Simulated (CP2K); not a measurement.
**NEXAFS of 2-methylimidazole from linear-response TDDFT**

Aim: the absorption lines of gas-phase 2-methylimidazole (C K edge), atom by atom, and how they depend on functional, basis and the core-level correction.

Calculated with CP2K 2026.2; linear-response TDDFT with core-valence separation, all-electron GAPW.

## 1. The starting structure

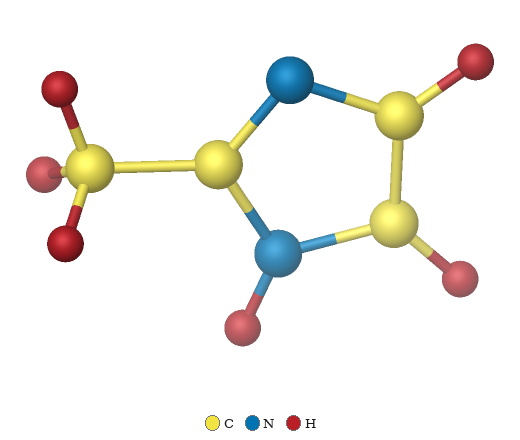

The starting structure, seen tilted (carbon yellow, nitrogen blue, hydrogen red).

Bond lengths: C1–C2 1.481 Å, C2–N3 1.317 Å, N3–C4 1.370 Å, C4–C5 1.373 Å, C2–N6 1.373 Å, C5–N6 1.367 Å, C1–H7 1.094 Å, C1–H8 1.094 Å, C1–H9 1.094 Å, C4–H10 1.082 Å, C5–H11 1.080 Å, N6–H12 1.011 Å. Angles: C1–C2–N3 126.9°, C1–C2–N6 122.3°, N3–C2–N6 110.7°, C2–C1–H7 110.6°, C2–C1–H8 110.6°, C2–C1–H9 110.6°, H7–C1–H8 108.1°, H7–C1–H9 108.1°, H8–C1–H9 108.6°, C2–N3–C4 105.8°, N3–C4–C5 110.7°, N3–C4–H10 121.3°, C5–C4–H10 128.0°, C4–C5–N6 105.0°.

## 2. Geometry

The start structure is a rough guess, built from the bonding pattern.

Input file run.inp:

```
&GLOBAL
  PROJECT mol
  RUN_TYPE GEO_OPT
  PRINT_LEVEL LOW
  PREFERRED_DIAG_LIBRARY SCALAPACK
&END GLOBAL
&MOTION
  &GEO_OPT
    OPTIMIZER BFGS
    MAX_ITER 60
    MAX_FORCE 6.0E-4
    MAX_DR 6.0E-3
    RMS_DR 3.0E-3
  &END GEO_OPT
&END MOTION
&FORCE_EVAL
  &DFT
    BASIS_SET_FILE_NAME BASIS_MOLOPT_UZH
    POTENTIAL_FILE_NAME POTENTIAL_UZH
    CHARGE 0
    &MGRID
      CUTOFF 320
      REL_CUTOFF 40
    &END MGRID
    &SCF
      EPS_SCF 1.0E-6
      MAX_SCF 60
    &END SCF
    &XC
      &XC_FUNCTIONAL PBE
      &END XC_FUNCTIONAL
    &END XC
  &END DFT
  &SUBSYS
    &CELL
      ABC 12 12 12
      PERIODIC XYZ
    &END CELL
    &TOPOLOGY
      &CENTER_COORDINATES
      &END CENTER_COORDINATES
    &END TOPOLOGY
    &COORD
      C     1.851000    0.026400    0.368000
      C     0.383600    0.139600    0.203300
      N    -0.422400    0.965800    0.836500
      C    -1.678200    0.703000    0.354900
      C    -1.638100   -0.297400   -0.585300
      N    -0.320000   -0.648400   -0.673500
      H     2.211500    0.742400    1.113000
      H     2.361900    0.232200   -0.577600
      H     2.124800   -0.979300    0.701400
      H    -2.542200    1.248400    0.711400
      H    -2.405600   -0.773100   -1.178100
      H     0.073700   -1.359400   -1.274000
    &END COORD
    &KIND C
      BASIS_SET TZV2P-MOLOPT-PBE-GTH-q4
      POTENTIAL GTH-PBE-q4
    &END KIND
    &KIND N
      BASIS_SET TZV2P-MOLOPT-PBE-GTH-q5
      POTENTIAL GTH-PBE-q5
    &END KIND
    &KIND H
      BASIS_SET TZV2P-MOLOPT-PBE-GTH-q1
      POTENTIAL GTH-PBE-q1
    &END KIND
  &END SUBSYS
&END FORCE_EVAL
```

On the command line:

```
> OMP_NUM_THREADS=2 cp2k.psmp -i run.inp -o run.out
```

Numbers of over 12 decimals in the logs are rounded to 6 here.

The log of the run:

```text
 [... set-up and first SCF ...]
    17 DIIS/Diag.  0.82E-06    1.2     0.00000069       -46.2101792387 -4.62E-13
  *** SCF run converged in    17 steps ***
  Electronic density on regular grids:        -31.9999999999        0.0000000001
  Core density on regular grids:               31.9999999979       -0.0000000021
  Total charge density on r-space grids:       -0.0000000020
  Total charge density g-space grids:          -0.0000000020
  Overlap energy of the core charge distribution:               2.42209e-06
[...]
Total charge density on r-space grids:       -0.0000000021
  Total charge density g-space grids:          -0.0000000021
  Overlap energy of the core charge distribution:               2.16622e-06
  Self energy of the core charge distribution:               -111.459708
  Core Hamiltonian energy:                                     34.351110
  Hartree energy:                                              45.081994
  Exchange-correlation energy:                                -14.184599
  Total energy:                                               -46.211201
 ENERGY| Total FORCE_EVAL ( QS ) energy [hartree]            -46.211201
```

Elapsed: 2.6 min, on 2 threads of Arm Neoverse V1, shared host; peak memory 1 GiB.

The optimisation converged. Bond lengths (Å): C1–C2 1.492, C2–N3 1.327, C2–N6 1.376, N3–C4 1.382, C4–C5 1.376, C5–N6 1.384, C–H 1.083 to 1.101, N–H 1.014.

## 3. C K edge, PBEh(45%), aug-cc-pVDZ

One atom of each bonding pattern is excited: C1 (bonded to C and 3 H), C2 (bonded to C and 2 N), C4 (bonded to C, N and H) and C5 (bonded to C, N and H).

Input file run.inp:

```
&GLOBAL
  PROJECT mol
  RUN_TYPE ENERGY
  PRINT_LEVEL LOW
  PREFERRED_DIAG_LIBRARY SCALAPACK
&END GLOBAL
&FORCE_EVAL
  &DFT
    BASIS_SET_FILE_NAME EMSL_BASIS_SETS
    POTENTIAL_FILE_NAME POTENTIAL
    AUTO_BASIS RI_XAS MEDIUM
    CHARGE 0
    &MGRID
      CUTOFF 300
      REL_CUTOFF 50
      NGRIDS 5
    &END MGRID
    &QS
      METHOD GAPW
    &END QS
    &POISSON
      PERIODIC NONE
      PSOLVER WAVELET
    &END POISSON
    &SCF
      SCF_GUESS ATOMIC
      EPS_SCF 1.0E-07
      MAX_SCF 60
    &END SCF
    &XC
      &XC_FUNCTIONAL
        &HYB_GGA_XC_PBEH
          _BETA 0.45
        &END HYB_GGA_XC_PBEH
      &END XC_FUNCTIONAL
      &HF
        FRACTION 0.45
        &MEMORY
          MAX_MEMORY 4800
        &END MEMORY
      &END HF
    &END XC
    &XAS_TDP
      &DONOR_STATES
        DEFINE_EXCITED BY_INDEX
        ATOM_LIST 1 2 4 5
        STATE_TYPES 1s 1s 1s 1s
        N_SEARCH 6
        LOCALIZE
      &END DONOR_STATES
      TAMM_DANCOFF T
      N_EXCITED 30
      GRID C 150 200
      &KERNEL
        RI_REGION 3
        &XC_FUNCTIONAL
          &HYB_GGA_XC_PBEH
            _BETA 0.45
          &END HYB_GGA_XC_PBEH
        &END XC_FUNCTIONAL
        &EXACT_EXCHANGE
          FRACTION 0.45
        &END EXACT_EXCHANGE
      &END KERNEL
    &END XAS_TDP
    &LOCALIZE
    &END LOCALIZE
  &END DFT
  &SUBSYS
    &CELL
      ABC 13 13 13
      PERIODIC NONE
    &END CELL
    &TOPOLOGY
      &CENTER_COORDINATES
      &END CENTER_COORDINATES
    &END TOPOLOGY
    &COORD
      C     1.868788    0.017846    0.365743
      C     0.391069    0.125215    0.193312
      N    -0.412940    0.959790    0.840285
      C    -1.685680    0.708004    0.363812
      C    -1.661511   -0.287954   -0.585482
      N    -0.329428   -0.651690   -0.684025
      H     2.182567    0.749866    1.116859
      H     2.408202    0.229227   -0.570014
      H     2.173453   -0.982609    0.708240
      H    -2.544321    1.260592    0.730704
      H    -2.433203   -0.759691   -1.181783
      H     0.043002   -1.368597   -1.297651
    &END COORD
    &KIND C
      BASIS_SET aug-cc-pVDZ
      POTENTIAL ALL
    &END KIND
    &KIND N
      BASIS_SET aug-cc-pVDZ
      POTENTIAL ALL
    &END KIND
    &KIND H
      BASIS_SET aug-cc-pVDZ
      POTENTIAL ALL
    &END KIND
  &END SUBSYS
&END FORCE_EVAL
```

The log of the run:

```text
[banner, memory and clock lines left out]
 [... set-up lines ...]
 [... banner ...]
 TOTAL NUMBERS AND MAXIMUM NUMBERS
  Total number of            - Atomic kinds:                                   3
                             - Atoms:                                         12
                             - Shell sets:                                    78
                             - Shells:                                        84
                             - Primitive Cartesian functions:                144
                             - Cartesian basis functions:                    204
                             - Spherical basis functions:                    192
  Maximum angular momentum of the orbital basis functions:                     2
 SCF PARAMETERS         Density guess:                                    ATOMIC
                        max_scf:                                              60
                        max_scf_history:                                       0
                        max_diis:                                              4
                        eps_scf:                                        1.00E-07
                        eps_scf_history:                                0.00E+00
                        eps_diis:                                       1.00E-01
                        eps_eigval:                                     1.00E-05
                        level_shift [a.u.]:                             0.000000
                        Mixing method:                           DIRECT_P_MIXING
                        No outer SCF
 Extrapolation method: initial_guess
 Number of electrons:                                                         44
 Number of occupied orbitals:                                                 22
 Number of molecular orbitals:                                                22
 Number of orbital functions:                                                192
 Number of independent orbital functions:                                    192
 SCF WAVEFUNCTION OPTIMIZATION
  Step     Update method      Time    Convergence         Total energy    Change
     1 P_Mix/Diag. 0.40E+00   16.7     0.54477179      -267.2330244363 -2.67E+02
     2 P_Mix/Diag. 0.40E+00    3.4     0.32171838      -266.2204493065  1.01E+00
     3 P_Mix/Diag. 0.40E+00    3.4     0.19496735      -265.7585644170  4.62E-01
     4 P_Mix/Diag. 0.40E+00    3.3     0.11567804      -265.5373832790  2.21E-01
     5 P_Mix/Diag. 0.40E+00    3.4     0.06881026      -265.4254722988  1.12E-01
     6 DIIS/Diag.  0.43E-02    3.4     0.06740542      -265.3660305223  5.94E-02
     7 DIIS/Diag.  0.11E-02    3.4     0.00043620      -265.2883023289  7.77E-02
     8 DIIS/Diag.  0.82E-03    3.4     0.00225452      -265.2883039785 -1.65E-06
     9 DIIS/Diag.  0.76E-03    3.4     0.00057541      -265.2883066136 -2.64E-06
    10 DIIS/Diag.  0.15E-03    3.5     0.00017681      -265.2883071415 -5.28E-07
    11 DIIS/Diag.  0.54E-04    3.3     0.00002274      -265.2883071774 -3.59E-08
    12 DIIS/Diag.  0.14E-04    3.3     0.00000654      -265.2883071802 -2.84E-09
    13 DIIS/Diag.  0.42E-05    3.3     0.00000318      -265.2883071804 -2.40E-10
    14 DIIS/Diag.  0.33E-05    3.4     0.00000212      -265.2883071805 -2.85E-11
    15 DIIS/Diag.  0.94E-06    3.3     0.00000039      -265.2883071805 -7.50E-12
    16 DIIS/Diag.  0.33E-06    3.3     0.00000017      -265.2883071805 -8.53E-13
    17 DIIS/Diag.  0.20E-06    3.3     0.00000010      -265.2883071805 -1.71E-13
    18 DIIS/Diag.  0.71E-07    3.3     0.00000002      -265.2883071805  6.25E-13
  *** SCF run converged in    18 steps ***
  Electronic density on regular grids:        -32.7783476167       11.2216523833
  Core density on regular grids:               44.0000000000       -0.0000000000
  Hard and soft densities (Lebedev):         -228.0431118585     -216.8214591543
  Total Rho_soft + Rho1_hard - Rho1_soft      -44.0000003209
  Total charge density (r-space):              -0.0000003209
  Total Rho_soft + Rho0_soft (g-space):        -0.0000003843
  Overlap energy of the core charge distribution:               7.28139e-06
  Self energy of the core charge distribution:               -220.512984
  Core Hamiltonian energy:                                    -41.189539
  Hartree energy:                                              83.867356
  Exchange-correlation energy:                                 -8.674958
  Hartree-Fock Exchange energy:                               -16.225642
  GAPW| Exc from hard and soft atomic rho1:                   -12.565637
  GAPW| local Eh = 1 center integrals:                        -49.986911
  Total energy:                                              -265.288307
  !===========================================================================!
  !                              XAS TDP                                      !
  !    Starting TDDFPT driven X-rays absorption spectroscopy calculations     !
  !===========================================================================!
  # Create and initialize the XAS_TDP environment
 LOCALIZE| The spread relative to a set of orbitals is computed
 LOCALIZE| Orbitals to be localized: Those with index between          1 and        6
 LOCALIZE| Spread defined by the Berry phase operator
 LOCALIZE| Optimal unitary transformation generated by Jacobi algorithm
  XAS_TDP| Reference calculation: Restricted Closed-Shell Kohn-Sham
  XAS_TDP| Tamm-Dancoff Approximation (TDA): On
  XAS_TDP| Transition Dipole Representation: VELOCITY
  XAS_TDP| EPS_PGF_XAS: 1.0E-05 (= EPS_PGF_ORB)
  XAS_TDP| EPS_FILTER: 1.0E-10
  XAS_TDP| Radial Grid(s) Info: Kind,  na,  nr
                                   C, 150, 200
  XAS_TDP| RI Region's Radius:  3.00 Ang
  XAS_TDP| XC Kernel Functional(s) used for the kernel:
 [... set-up lines ...]
  XAS_TDP| Exact Exchange Kernel: Yes
  EXACT_EXCHANGE| Scale: 0.450
  EXACT_EXCHANGE| Potential : Coulomb
  EXACT_EXCHANGE| EPS_SCREENING: 1.0E-08
  XAS_TDP| Overlap matrix occupation:  1.00
  # Localizing core orbitals for better identification
    Spread Functional     sum_in -w_i ln(|z_in|^2)    sum_in w_i(1-|z_in|^2)
                          sum_in w_i(1-|z_in|^2)/n
    Initial Spread (Berry) :                 0.5442086447        0.5436577421
                                             0.0906096237
    Localization by iterative Jacobi rotation
    Localization  for spin   1 converged in      2 iterations
    Spread Functional     sum_in -w_i ln(|z_in|^2)    sum_in w_i(1-|z_in|^2)
                          sum_in w_i(1-|z_in|^2)/n
    Total Spread (Berry) :                   0.5355460839        0.5350142479
                                             0.0891690413
  # Diagonalize localized MOs wrt the KS matrix in the subspace of each excited
    atom for better donor state identification.
  # Assign the relevant subset of the    6  lowest energy MOs to excited atoms
                    Associated    Associated        Distance to   MO spread (Ang^2)
  Spin  MO index    atom index     atom kind    MO center (Ang)   -w_i ln(|z_ij|^2)
     1         3             2             C          8.234E-05           2.756E-02
     1         4             5             C          1.021E-04           2.757E-02
     1         5             4             C          5.243E-05           2.757E-02
     1         6             1             C          1.768E-05           2.757E-02
  # Integrating the xc kernel on the atomic grids ...
      Excited atom, natoms in RI_REGION:
                 1                    8
                 2                   10
                 4                    7
                 5                    8
  # Computing the RI 3-center Coulomb integrals ...
  # Computing the RI 3-center Exchange integrals for batch    1(/   2) of 2 atoms of kind: C
  # Start of calculations for donor state of type 1s for atom   2 of kind C
    The following localized MO(s) have been associated with the donor state(s)
    based on the overlap with the components of a minimal STO basis:
                                             Spin   MO index     overlap(sum)
                                                1          3          0.99576
    The next best overlap for spin 1 is 0.00000 for MO with index    1
    Mulliken population analysis retricted to the associated MO(s) yields:
                                                  Spin  MO index     charge
                                                     1         3      0.996
    Calculations done:
    First singlet XAS excitation energy (eV):                283.085739
  # Start of calculations for donor state of type 1s for atom   4 of kind C
    The following localized MO(s) have been associated with the donor state(s)
    based on the overlap with the components of a minimal STO basis:
                                             Spin   MO index     overlap(sum)
                                                1          5          0.98899
    The next best overlap for spin 1 is 0.00000 for MO with index    1
    Mulliken population analysis retricted to the associated MO(s) yields:
                                                  Spin  MO index     charge
                                                     1         5      0.989
    Calculations done:
    First singlet XAS excitation energy (eV):                282.549055
  # Computing the RI 3-center Exchange integrals for batch    2(/   2) of 2 atoms of kind: C
  # Start of calculations for donor state of type 1s for atom   1 of kind C
    The following localized MO(s) have been associated with the donor state(s)
    based on the overlap with the components of a minimal STO basis:
                                             Spin   MO index     overlap(sum)
                                                1          6          0.99087
    The next best overlap for spin 1 is 0.00000 for MO with index    1
    Mulliken population analysis retricted to the associated MO(s) yields:
                                                  Spin  MO index     charge
                                                     1         6      0.991
    Calculations done:
    First singlet XAS excitation energy (eV):                283.878153
  # Start of calculations for donor state of type 1s for atom   5 of kind C
    The following localized MO(s) have been associated with the donor state(s)
    based on the overlap with the components of a minimal STO basis:
                                             Spin   MO index     overlap(sum)
                                                1          4          0.99010
    The next best overlap for spin 1 is 0.00000 for MO with index    1
    Mulliken population analysis retricted to the associated MO(s) yields:
                                                  Spin  MO index     charge
                                                     1         4      0.990
    Calculations done:
    First singlet XAS excitation energy (eV):                282.710647
  !===========================================================================!
  !     End of TDDFPT driven X-rays absorption spectroscopy calculations      !
  !===========================================================================!
 ENERGY| Total FORCE_EVAL ( QS ) energy [hartree]           -265.288307
```

The job ended after 93 s (2 threads; peak memory 2 GiB; 2.7 min of CPU time).

192 basis functions. The leading line of an atom is its first one with 35 % of the strongest within 2.5 eV of its lowest line over the strength cut. The first lines with a strength over 0.0015, states within 0.01 eV together:

```tsv
atom	energy (eV)	states	strength, one atom
C1 (bonded to C and 3 H)	283.88	1	0.0055
	284.11	1	0.0101
	284.88	1	0.0072
	285.10	1	0.0163
	285.19	1	0.0095
	286.22	1	0.0015
	286.53	1	0.0097
C2 (bonded to C and 2 N)	283.09	1	0.0601
	286.51	1	0.0022
	287.30	1	0.0057
	287.41	1	0.0022
	288.14	1	0.0019
	288.18	1	0.0052
	288.53	1	0.0066
C4 (bonded to C, N and H)	282.55	1	0.0530
	284.51	1	0.0051
	284.71	1	0.0024
	284.92	1	0.0042
	285.79	2	0.0021
	286.48	1	0.0023
	286.87	1	0.0019
C5 (bonded to C, N and H)	282.71	1	0.0511
	284.46	1	0.0099
	285.29	1	0.0037
	286.09	1	0.0025
	286.54	1	0.0025
	286.64	1	0.0055
	286.90	1	0.0022
```

On this uncorrected scale the thresholds (GW2X ionisation energy less its shift, from the run below) lie at C1 286.1, C2 287.6, C4 286.1 and C5 286.6 eV; lines above them are discretised continuum.

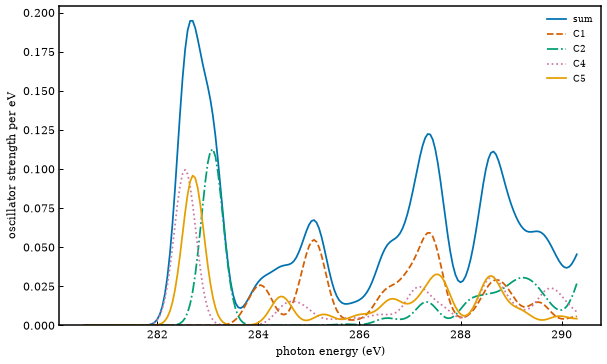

The C K spectrum of all atoms, Gaussian full width 0.5 eV.

(Part 1 of 2 ends here.)

[Banner, clock and machine lines of the logs are left out without a mark of their own.]

[Logs are printed without paths, hosts, clocks, repeated set-up lines and the standing remarks that a program may print on its own settings, such as how far it seeks lower states.]

[Hosts, paths, dates, database ids (printed as entryN), source tags and the programs' standing remarks are cut or masked in the printed files.]
